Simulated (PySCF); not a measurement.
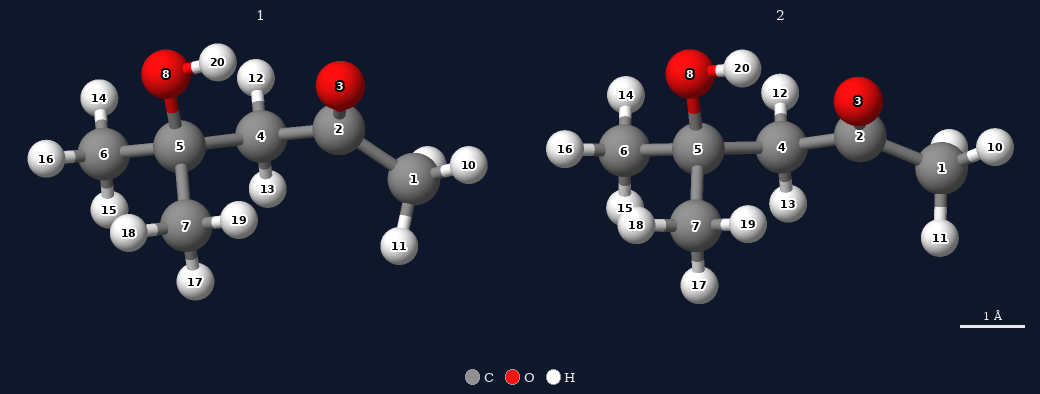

Two geometries of C$_{6}$H$_{12}$O$_{2}$, drawn at one scale. One is the start of a relaxation, the other its converged end. The picture is a ball-and-stick view, seen from a free direction.

Method: PBE0-D3(BJ)/def2-SVP geometry optimisation, gas phase in PySCF. 

Which one is relaxed?

Structure 2 is the relaxed one. The start comes from GFN2-xTB. The atom that moves furthest after the best rigid fit is an H atom (0.39 Å). By element the largest moves are H 0.39 Å, O 0.28 Å, C 0.23 Å. Some distances before and after: C–H 1.087 → 1.100 Å, C–C 1.552 → 1.540 Å, C–C 1.530 → 1.521 Å, C–O 1.210 → 1.215 Å. Among the angles between lasting bonds that change: C–C–C 112.2° → 114.9°, H–C–H 108.6° → 106.0°, C–O–H 107.8° → 105.7°. Over 10 geometry steps the energy falls by 0.063 eV. The largest force component goes from 0.67 to 0.019 eV/Å.

Run time: the PBE0-D3(BJ)/def2-SVP geometry optimisation behind this (20 atoms in its input) took 3.7 min of wall time on one thread (processor not recorded).
